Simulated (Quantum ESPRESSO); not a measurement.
# 1T-ZrSSe, 2 layers, AA stacking: a series in the field along the normal, part 2 of 4

Aim: how the results for 1T-ZrSSe, 2 layers, AA stacking change with the field along the normal.

Quantum ESPRESSO 7.5; plane-wave DFT, PBE, GBRV ultrasoft pseudopotentials.

So far. Step 2 (Relaxing cell and ions of the reference):  The last row is no step: it is a fresh SCF in the final cell with a new plane-wave basis, +0 meV from the row before.

**3. SCF with pw.x, 0 V/Å**

The self-consistent run of this member.

Level of this step: plane-wave DFT, PBE, GBRV ultrasoft pseudopotentials (Quantum ESPRESSO 7.5).

m0.scf.in

```
&control
  prefix = 'm0.scf'
  outdir = './out'
  pseudo_dir = './pseudo'
  calculation = 'scf'
  tprnfor = .true.
  tefield = .true.
  dipfield = .true.
/
&system
  ibrav = 0
  nat = 6
  ntyp = 3
  ecutwfc = 40
  ecutrho = 200
  occupations = 'smearing'
  smearing = 'fd'
  degauss = 0.002
  edir = 3
  emaxpos = 0.97
  eopreg = 0.04
  eamp = 0.0
  nbnd = 30
/
&electrons
  conv_thr = 1e-09
  mixing_beta = 0.4
  electron_maxstep = 120
  mixing_mode = 'plain'
/
ATOMIC_SPECIES
  Se  78.9710  se_pbe_v1.uspp.F.UPF
  Zr  91.2240  zr_pbe_v1.uspp.F.UPF
  S   32.0600  s_pbe_v1.4.uspp.F.UPF
CELL_PARAMETERS angstrom
  3.69536516100000 0.00000000000000 0.00000000000000
  -1.84768258000000 3.20028010600000 0.00000000000000
  0.00000000000000 0.00000000000000 26.80451556000000
ATOMIC_POSITIONS crystal
  Se  0.666666666700 0.333333333300 0.332384497300
  Zr  0.000000000000 0.000000000000 0.393953683500
  S   0.333333333300 0.666666666700 0.446244078400
  Se  0.666666666700 0.333333333300 0.553825962100
  Zr  0.000000000000 0.000000000000 0.615228410100
  S   0.333333333300 0.666666666700 0.667582101300
K_POINTS automatic
  12 12 1 0 0 0
```

Started as:

```sh
$ OMP_NUM_THREADS=1 mpirun -n 4 pw.x -nk 4 -in m0.scf.in > m0.scf.out
```

Log:

```text
[banner, memory and clock lines left out]
Program PWSCF v.7.5 starts
[citation notice left out]

[...]
bravais-lattice index     =            0
     lattice parameter (alat)  =       6.9832  a.u.
     unit-cell volume          =    2139.1927 (a.u.)^3
     number of atoms/cell      =            6
     number of atomic types    =            3
     number of electrons       =        48.00
     number of Kohn-Sham states=           30
     kinetic-energy cutoff     =      40.0000  Ry
     charge density cutoff     =     200.0000  Ry
     scf convergence threshold =      1.0E-09
     mixing beta               =       0.4000
     number of iterations used =            8  plain     mixing
     Exchange-correlation=  SLA  PW   PBX  PBC
                           (   1   4   3   4   0   0   0)

[...]
PseudoPot. # 1 for Se read from file:
     ./pseudo/se_pbe_v1.uspp.F.UPF
     Pseudo is Ultrasoft + core correction, Zval =  6.0
     Generated by new atomic code, or converted to UPF format
     Using radial grid of  877 points,  6 beta functions with:
                l(1) =   0
                l(2) =   0
                l(3) =   1
                l(4) =   1
                l(5) =   2
                l(6) =   2
     Q(r) pseudized with  8 coefficients,  rinner =    1.300   1.300   1.300
                                                       1.300   1.300

     PseudoPot. # 2 for Zr read from file:
     ./pseudo/zr_pbe_v1.uspp.F.UPF
     Pseudo is Ultrasoft + core correction, Zval = 12.0
     Generated by new atomic code, or converted to UPF format
     Using radial grid of  887 points,  6 beta functions with:
                l(1) =   0
                l(2) =   0
                l(3) =   1
                l(4) =   1
                l(5) =   2
                l(6) =   2
     Q(r) pseudized with  6 coefficients,  rinner =    1.200   1.200   1.200
                                                       1.200   1.200

     PseudoPot. # 3 for S  read from file:
     ./pseudo/s_pbe_v1.4.uspp.F.UPF
     Pseudo is Ultrasoft + core correction, Zval =  6.0
     Generated by new atomic code, or converted to UPF format
     Using radial grid of  907 points,  6 beta functions with:
                l(1) =   0
                l(2) =   0
                l(3) =   1
                l(4) =   1
                l(5) =   2
                l(6) =   2
     Q(r) pseudized with  8 coefficients,  rinner =    1.300   1.300   1.300
                                                       1.300   1.300

     atomic species   valence    mass     pseudopotential
     Se                6.00    78.97100     Se( 1.00)
     Zr               12.00    91.22400     Zr( 1.00)
     S                 6.00    32.06000     S ( 1.00)

     No symmetry found

[...]
number of k points=    74  Fermi-Dirac smearing, width (Ry)=  0.0020
[...]
Dense  grid:   102265 G-vectors     FFT dimensions: (  32,  32, 240)

     Smooth grid:    73001 G-vectors     FFT dimensions: (  30,  30, 216)

     Initial potential from superposition of free atoms

     starting charge      47.9955, renormalised to      48.0000

     negative rho (up, down):  1.178E-01 0.000E+00

     Adding external electric field

     Computed dipole along edir(3) :
        Dipole                0.0003 Ry au,          0.0007 Debye
        Dipole field          0.0000 Ry au,

        Potential amp.       -0.0002 Ry
        Total length         48.6271 bohr

     Starting wfcs are   42 randomized atomic wfcs

     per-process dynamical memory:   151.4 Mb

     Self-consistent Calculation

     iteration #  1     ecut=    40.00 Ry     beta= 0.40
     Davidson diagonalization with overlap
     ethr =  1.00E-02,  avg # of iterations =  2.0

     Threshold (ethr) on eigenvalues was too large:
     Diagonalizing with lowered threshold

     Davidson diagonalization with overlap
     ethr =  6.37E-04,  avg # of iterations =  1.8

     negative rho (up, down):  1.200E-01 0.000E+00

     Adding external electric field

     Computed dipole along edir(3) :
        Dipole               -0.0450 Ry au,         -0.1144 Debye
        Dipole field         -0.0003 Ry au,

        Potential amp.        0.0257 Ry
        Total length         48.6271 bohr

     total energy              =    -334.29270847 Ry
     estimated scf accuracy    <       0.31255077 Ry

     iteration #  2     ecut=    40.00 Ry     beta= 0.40
[...]
negative rho (up, down):  1.213E-01 0.000E+00

[...]
Dipole                0.0909 Ry au,          0.2310 Debye
[...]
total energy              =    -334.33223815 Ry
     estimated scf accuracy    <       0.05985277 Ry

     iteration #  3     ecut=    40.00 Ry     beta= 0.40
[...]
negative rho (up, down):  1.222E-01 0.000E+00

[...]
Dipole               -0.1142 Ry au,         -0.2903 Debye
[...]
total energy              =    -334.34322806 Ry
     estimated scf accuracy    <       0.01931511 Ry

     iteration #  4     ecut=    40.00 Ry     beta= 0.40
[...]
negative rho (up, down):  1.225E-01 0.000E+00

[...]
Dipole                0.0302 Ry au,          0.0769 Debye
[...]
total energy              =    -334.34382675 Ry
     estimated scf accuracy    <       0.02450358 Ry

     iteration #  5     ecut=    40.00 Ry     beta= 0.40
[...]
negative rho (up, down):  1.235E-01 0.000E+00

[...]
Dipole                0.0117 Ry au,          0.0297 Debye
[...]
total energy              =    -334.34674010 Ry
     estimated scf accuracy    <       0.00210920 Ry

     iteration #  6     ecut=    40.00 Ry     beta= 0.40
[...]
negative rho (up, down):  1.235E-01 0.000E+00

[...]
Dipole                0.0067 Ry au,          0.0169 Debye
[...]
total energy              =    -334.34684824 Ry
     estimated scf accuracy    <       0.00022311 Ry

[...]
iteration # 11     ecut=    40.00 Ry     beta= 0.40
[...]
negative rho (up, down):  1.234E-01 0.000E+00

[...]
Dipole                0.0043 Ry au,          0.0109 Debye
[...]
total energy              =    -334.34689621 Ry
     estimated scf accuracy    <       0.00000054 Ry

     iteration # 12     ecut=    40.00 Ry     beta= 0.40
[...]
negative rho (up, down):  1.234E-01 0.000E+00

[...]
Dipole                0.0043 Ry au,          0.0109 Debye
[...]
total energy              =    -334.34689627 Ry
     estimated scf accuracy    <       0.00000002 Ry

     iteration # 13     ecut=    40.00 Ry     beta= 0.40
[...]
negative rho (up, down):  1.234E-01 0.000E+00

[...]
Dipole                0.0043 Ry au,          0.0109 Debye
[...]
total energy              =    -334.34689629 Ry
     estimated scf accuracy    <          1.7E-09 Ry

     iteration # 14     ecut=    40.00 Ry     beta= 0.40
[...]
negative rho (up, down):  1.234E-01 0.000E+00

[...]
Dipole                0.0043 Ry au,          0.0109 Debye
[...]
End of self-consistent calculation

          k = 0.0000 0.0000 0.0000 (  9047 PWs)   bands (ev):

   -49.0860 -49.0629 -27.1469 -27.1234 -27.0126 -27.0126 -26.9906 -26.9906
   -12.8547 -12.6552 -11.8437 -11.6016  -4.3337  -3.6812  -2.6833  -2.6833
    -2.6556  -2.6556  -1.4698  -0.4266   0.1300   0.1300   0.2389   0.2389
     1.4375   1.4375   1.4642   1.4642   2.1191   2.3609

          k = 0.0000 0.0962 0.0000 (  9061 PWs)   bands (ev):

   -49.0848 -49.0617 -27.1433 -27.1198 -27.0291 -27.0161 -27.0071 -26.9941
   -12.7868 -12.5885 -11.8392 -11.6076  -4.2477  -3.6117  -2.8900  -2.7874
    -2.6516  -2.6184  -1.2331  -0.4907  -0.3622  -0.2152  -0.1136   0.0058
     1.5082   1.5392   1.7115   1.7411   2.2427   2.5361

[...]
the Fermi energy is     0.4958 ev

!    total energy              =    -334.34689629 Ry
     estimated scf accuracy    <          7.2E-11 Ry
     smearing contrib. (-TS)   =      -0.00000010 Ry
     internal energy E=F+TS    =    -334.34689619 Ry

     The total energy is F=E-TS. E is the sum of the following terms:
     one-electron contribution =   -2075.30127598 Ry
     hartree contribution      =    1041.69845316 Ry
     xc contribution           =    -111.92881139 Ry
     ewald contribution        =     811.18473790 Ry
     electric field correction =       0.00000011 Ry

     convergence has been achieved in  14 iterations

     negative rho (up, down):  1.234E-01 0.000E+00

     Forces acting on atoms (cartesian axes, Ry/au):

     atom    1 type  1   force =    -0.00000002   -0.00000001   -0.00355656
     atom    2 type  2   force =     0.00000009   -0.00000004   -0.00305144
     atom    3 type  3   force =    -0.00000001   -0.00000000   -0.00062979
     atom    4 type  1   force =    -0.00000000   -0.00000005    0.00092052
     atom    5 type  2   force =    -0.00000007    0.00000009    0.00275030
     atom    6 type  3   force =     0.00000001    0.00000001    0.00356697

     Total force =     0.006595     Total SCF correction =     0.000026

[...]
```

It took 2.5 min on 4 MPI ranks of Arm Neoverse V2, shared host; peak memory 1 GiB; 10 min of CPU time.

Read from the output:

* free energy: -4549.0213 eV
* Fermi energy: 0.4958 eV
* dipole along the normal: 0.002269 e·Å
* valence top, on the run's zero: 0.2389 eV
* conduction bottom, on the run's zero: 0.7715 eV
* gap by band count: 0.5327 eV

**4. Potential by pp.x, 0 V/Å**

plot_num = 11 writes the bare and Hartree potential, from which vacuum levels or, in a crystal, the mean potential are read.

m0.pot.in

```
&inputpp
  prefix = 'm0.scf'
  outdir = './out'
  filplot = 'm0.pot.dat'
  plot_num = 11
/
```

Started as:

```sh
$ OMP_NUM_THREADS=1 mpirun -n 4 pp.x -in m0.pot.in > m0.pot.out
```

Log:

```text
[banner, memory and clock lines left out]
Program POST-PROC v.7.5 starts

          URL

     ./out/m0.scf.save/

     IMPORTANT: XC functional enforced from input :
     Exchange-correlation= PBE
                           (   1   4   3   4   0   0   0)
     Any further DFT definition will be discarded
     Please, verify this is what you really want

     negative rho (up, down):  1.234E-01 0.000E+00

     Adding external electric field

     Computed dipole along edir(3) :
        Dipole                0.0043 Ry au,          0.0109 Debye
        Dipole field          0.0000 Ry au,

        Potential amp.       -0.0025 Ry
        Total length         48.6271 bohr

     Calling punch_plot, plot_num =  11

     Adding external electric field

     Computed dipole along edir(3) :
        Dipole                0.0043 Ry au,          0.0109 Debye
        Dipole field          0.0000 Ry au,

        Potential amp.       -0.0025 Ry
        Total length         48.6271 bohr

     Writing data to file  m0.pot.dat
     Message from routine chdens:
     namelist plot not found or invalid, exiting
```

Wall time 1.1 s (4 MPI ranks); peak memory 0.12 GiB; 4.2 s of CPU time.

Read from the output:

| Property | Result |
| --- | --- |
| slope of the potential above | 1.23e-5 eV/Å |
| upper vacuum line continued to the top atoms, over the valence top | 5.741 eV |
| slope of the potential below | -1.36e-5 eV/Å |
| lower vacuum line continued to the bottom atoms, over the valence top | 5.776 eV |
| vacuum level at the upper face over the valence top of the mesh | 5.742 eV |
| vacuum level at the lower face over the valence top of the mesh | 5.776 eV |

The potential energy, planar mean oscillates, so the rows of the table below give means over windows of 1.84 Å about each position, cut where the curve ends. Its maxima inside the range that stand out by 2 % of the span (Å: eV): 9.7: -4.40, 11.4: -6.76, 13.4: 4.76, 15.6: -4.46, 17.3: -6.69. Its minima: 8.9: -11.7, 10.6: -20.0, 11.8: -9.60, 14.9: -11.7, 16.5: -20.0, 17.9: -9.52.

Electrostatic potential energy of an electron, with the sawtooth; zero at the highest filled level of the SCF mesh. Potential energy, planar mean against z; means over each step:

```tsv
z (Å)	potential energy, planar mean (eV)
0.92	5.78
2.76	5.78
4.60	5.78
6.44	5.70
8.28	-2.39
10.12	-11.8
11.96	-5.71
13.80	0.902
15.64	-10.7
17.48	-9.57
19.32	4.38
21.16	5.74
23.00	5.74
24.84	5.74
26.68	5.75
```

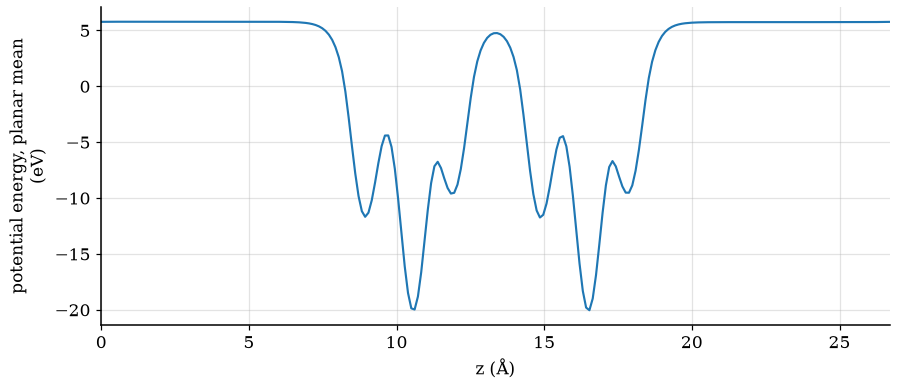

Potential energy, planar mean against z.

[end of part 2 of 4]

[Logs are printed without paths, hosts, clocks, repeated set-up lines and the standing remarks that a program may print on its own settings, such as how far it seeks lower states.]

[Hosts, paths, dates, database ids (printed as entryN), source tags and the programs' standing remarks are cut or masked in the printed files.]

[Maps of the electrostatic potential energy from the unnamed code leave out the sawtooth potential of an applied field or a dipole correction, so their vacuum need not be flat; planar profiles and work functions include it.]
